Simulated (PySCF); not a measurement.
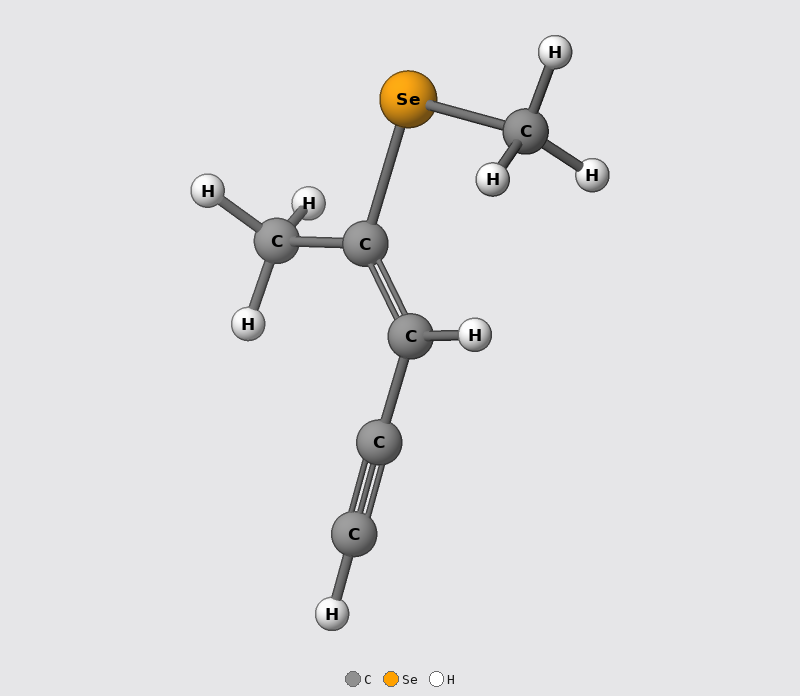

Computed geometry: GFN2-xTB optimisation. No frequency run is at hand to confirm it as a minimum. Level of theory: B3LYP/pcJ-1 (pcSseg-1 on Se), gas phase (PySCF 2.14.0).

Predict the main results.

The species is C6H8Se (`C#C/C=C(\C)[Se]C`).
- dipole moment: 0.88 D
- HOMO energy (Kohn–Sham orbital): −5.76 eV
- LUMO energy (Kohn–Sham orbital): −0.79 eV
- HOMO–LUMO gap: 4.97 eV

The geometry is semi-empirical. Around Se such bond lengths and angles can be off by a tenth of an ångström or more and by several degrees, and values that hang on the shape move with them.

Timing: the PySCF run behind this (15 atoms in its input) took 77 s of wall time on one thread (processor not recorded).
